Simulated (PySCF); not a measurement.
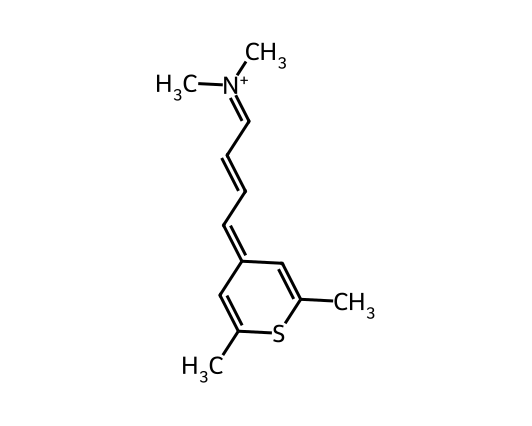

Source: calculation with PySCF.

A structural formula. State: charge +1, singlet.

Write the SMILES.

Answer. CC1=CC(=C/C=C/C=[N+](C)C)C=C(C)S1

What is the molecular formula?

Answer. C13H18NS, charge +1.

The PySCF run behind this (33 atoms in its input) needed 56 s of wall time on one thread of Arm Neoverse V2, with a peak memory of 0.63 GiB. The host was shared with other jobs.
